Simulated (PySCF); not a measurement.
# C4H6 (2-butyne) at 6 levels

Aim: a comparison of 6 runs (HF/3-21G, HF/cc-pVDZ, B3LYP/6-31G*, PBE/6-31+G*, PBE0/def2-SVP) of C4H6 (2-butyne). Input form: a Python script.

Program for the calculation: PySCF 2.14.0.

**1. Starting point**

The species is C4H6 (10 atoms), meant as a singlet with charge 0. As SMILES, `CC#CC`. The coordinates come from a PBE0-D4/def2-TZVP relaxation.

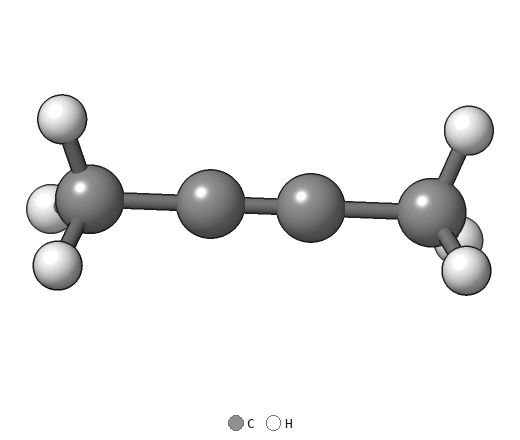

Viewed from a chosen angle; carbon grey, hydrogen white.

**2. Energy and forces at HF/3-21G (run 1)**

The input, job.py:

```python
# CC#CC
from pyscf import gto, scf

mol = gto.M(
    atom='''
C   -0.988400   1.211300  -1.318100
C   -0.283900   0.351000  -0.385600
C    0.299800  -0.361500   0.386500
C    1.005100  -1.221500   1.318700
H   -1.555600   0.623200  -2.044200
H   -1.691300   1.865400  -0.795800
H   -0.291300   1.844700  -1.872600
H    2.083000  -1.195200   1.139600
H    0.830200  -0.909200   2.351500
H    0.675500  -2.259300   1.223000
''',
    verbose=4,
    max_memory=1860,
    basis='3-21g',
)

mf = scf.RHF(mol)
mf.conv_tol = 1e-10
mf.kernel()
if not mf.converged:
    mf = mf.newton().run(mf.mo_coeff, mf.mo_occ)

e_final = mf.e_tot
print('E(%s) = %.9f' % ('HF', e_final))
grad = mf.nuc_grad_method().kernel()
mf.analyze()
```

Command:

```sh
$ OMP_NUM_THREADS=1 python job.py
```

Log:

```text
PySCF version 2.14.0

[... 80 lines left out ...]
Two-electron Coulomb Energy =          173.187720473788062
[... 8 lines left out ...]
MO #6   energy= -1.00225170784519  occ= 2
[... 6 lines left out ...]
MO #13  energy= -0.571166652080238 occ= 2
[... 6 lines left out ...]
MO #20  energy= 0.345370005876106  occ= 0
[... 6 lines left out ...]
MO #27  energy= 0.898177641677871  occ= 0
[... 6 lines left out ...]
MO #34  energy= 1.2435294663267    occ= 0
[... 6 lines left out ...]
MO #41  energy= 1.36130244664996   occ= 0
[... 6 lines left out ...]
MO #48  energy= 2.47893963926499   occ= 0
[... 61 lines left out ...]
Dipole moment(X, Y, Z, Debye):  0.00094,  0.00039, -0.00038
```

Run time: 2.7 s. Hardware: 1 thread of Intel Xeon at 2.70GHz, shared host; peak memory 0.12 GiB.

**3. Energy and forces at HF/cc-pVDZ (run 2)**

The input, input.py:

```python
import pyscf.grad
from pyscf import gto, scf

mol = gto.M(
    atom='''
C       -0.988400       1.211300      -1.318100
C       -0.283900       0.351000      -0.385600
C        0.299800      -0.361500       0.386500
C        1.005100      -1.221500       1.318700
H       -1.555600       0.623200      -2.044200
H       -1.691300       1.865400      -0.795800
H       -0.291300       1.844700      -1.872600
H        2.083000      -1.195200       1.139600
H        0.830200      -0.909200       2.351500
H        0.675500      -2.259300       1.223000
''',
    max_memory=1860,
    basis='cc-pvdz',
    charge=0,
    spin=0,
    verbose=4,
)

mf = scf.RHF(mol)
mf.conv_tol = 1e-10
mf.kernel()
if not mf.converged:
    mf = mf.newton().run(mf.mo_coeff, mf.mo_occ)

e_tot = mf.e_tot
print('E = %.10f Eh' % e_tot)
grad = mf.Gradients().kernel()
dip = mf.dip_moment()
pop, q = mf.mulliken_pop()
```

Command:

```sh
$ OMP_NUM_THREADS=1 python input.py
```

Log:

```text
PySCF version 2.14.0

[... 62 lines left out ...]
converged SCF energy = -154.920871907669
[... 12 lines left out ...]
Dipole moment(X, Y, Z, Debye):  0.00085,  0.00036, -0.00033
[... 97 lines left out ...]
charge of    9H =      0.06386
```

Run time: 12 s. Hardware: 1 thread of Intel Xeon at 2.70GHz, shared host; peak memory 0.17 GiB.

**4. Energy and forces at B3LYP/6-31G(d) (spherical functions) (run 3)**

The input, run.py:

```python
import pyscf.grad
from pyscf import gto, dft

mol = gto.M(
    atom='''
C       -0.988400       1.211300      -1.318100
C       -0.283900       0.351000      -0.385600
C        0.299800      -0.361500       0.386500
C        1.005100      -1.221500       1.318700
H       -1.555600       0.623200      -2.044200
H       -1.691300       1.865400      -0.795800
H       -0.291300       1.844700      -1.872600
H        2.083000      -1.195200       1.139600
H        0.830200      -0.909200       2.351500
H        0.675500      -2.259300       1.223000
''',
    max_memory=1860,
    spin=0,
    basis='6-31g*',
    verbose=4,
)

mf = dft.RKS(mol)
mf.xc = 'b3lyp'
mf.grids.level = 5
mf.conv_tol = 1e-10
mf.kernel()
if not mf.converged:
    mf = mf.newton().run(mf.mo_coeff, mf.mo_occ)

energy = mf.e_tot
print('Final energy', energy)
grad = mf.Gradients().kernel()
mf.analyze()
```

Command:

```sh
$ OMP_NUM_THREADS=1 python run.py
```

Log:

```text
PySCF version 2.14.0

[... 92 lines left out ...]
Nuclear Repulsion Energy =             100.368215785640331
[... 10 lines left out ...]
MO #5   energy= -0.777056254991433 occ= 2
[... 8 lines left out ...]
MO #14  energy= -0.240424128811321 occ= 2
[... 8 lines left out ...]
MO #23  energy= 0.213742928786496  occ= 0
[... 8 lines left out ...]
MO #32  energy= 0.669860047056376  occ= 0
[... 8 lines left out ...]
MO #41  energy= 0.898128862644429  occ= 0
[... 8 lines left out ...]
MO #50  energy= 1.55988791591213   occ= 0
[... 8 lines left out ...]
MO #59  energy= 2.06313503614287   occ= 0
[... 8 lines left out ...]
MO #68  energy= 3.60494021914833   occ= 0
[... 81 lines left out ...]
Dipole moment(X, Y, Z, Debye):  0.00074,  0.00030, -0.00029
```

Wall time 23 s (1 thread of Intel Xeon at 2.70GHz, shared host); peak memory 0.7 GiB.

Runs 4 to 5 aren't shown in full; the table further down has their settings and results.

**5. Energy and gradient at PBE0/def2-SVP (run 6)**

The input, input.py:

```python
# CC#CC
import pyscf.grad
from pyscf import gto, dft

mol = gto.M(
    atom='''
C     -0.988400     1.211300    -1.318100
C     -0.283900     0.351000    -0.385600
C      0.299800    -0.361500     0.386500
C      1.005100    -1.221500     1.318700
H     -1.555600     0.623200    -2.044200
H     -1.691300     1.865400    -0.795800
H     -0.291300     1.844700    -1.872600
H      2.083000    -1.195200     1.139600
H      0.830200    -0.909200     2.351500
H      0.675500    -2.259300     1.223000
''',
    basis='def2-svp',
    verbose=4,
    max_memory=1860,
)

mf = dft.RKS(mol)
mf.xc = 'pbe0'
mf.grids.level = 5
mf.conv_tol = 1e-10
mf.kernel()
if not mf.converged:
    mf = mf.newton().run(mf.mo_coeff, mf.mo_occ)

e_final = mf.e_tot
print(f'total energy: {e_final:.8f} hartree')
grad = mf.Gradients().kernel()
dip = mf.dip_moment()
pop, q = mf.mulliken_pop()
```

Command:

```sh
$ OMP_NUM_THREADS=1 python input.py
```

Log:

```text
PySCF version 2.14.0

[... 77 lines left out ...]
converged SCF energy = -155.667318858461
total energy: -155.66731886 hartree
[... 12 lines left out ...]
Dipole moment(X, Y, Z, Debye):  0.00082,  0.00034, -0.00033
[... 97 lines left out ...]
charge of    9H =      0.06361
```

Run time: 32 s. Hardware: 1 thread of Intel Xeon at 2.70GHz, shared host; peak memory 0.86 GiB.

**6. The series**

| run | level | integration grid | Cartesian functions | energy (Eh) | dipole moment (D) | HOMO energy (eV) | LUMO energy (eV) | wall time |
| --- | --- | --- | --- | --- | --- | --- | --- | --- |
| 1 | HF/3-21G | – | no | -154.052676 | 0.00 | -9.82 | 6.25 | 2.7 s |
| 2 | HF/cc-pVDZ | – | no | -154.920872 | 0.00 | -9.76 | 5.26 | 12 s |
| 3 | B3LYP/6-31G* (spherical functions) | 5 | no | -155.975296 | 0.00 | -6.54 | 1.93 | 23 s |
| 4 | B3LYP/6-31G* (Cartesian functions) | 5 | yes | -155.978614 | 0.00 | -6.55 | 1.93 | 24 s |
| 5 | PBE/6-31+G* (spherical functions) | 5 | no | -155.756863 | 0.00 | -5.86 | -0.01 | 41 s |
| 6 | PBE0/def2-SVP | 5 | no | -155.667319 | 0.00 | -7.06 | 1.86 | 32 s |

**7. Outcome**

| quantity | value |
| --- | --- |
| run 6: total energy | -155.66732 Eh |
| run 6: dipole moment | 0.00 D |
| run 6: HOMO energy | -7.06 eV |
| run 6: LUMO energy | 1.86 eV |
| run 6: HOMO–LUMO gap | 8.91 eV |
| run 6: largest force on an atom | 0.964 eV/Å |

**Reading.** The HOMO–LUMO gap runs from 5.85 eV (PBE/6-31+G*) to 16.07 eV (HF/3-21G). The two ends differ in method and basis. Totals of different functionals can't be ranked against each other. All runs together took 2.2 min, the longest 41 s.
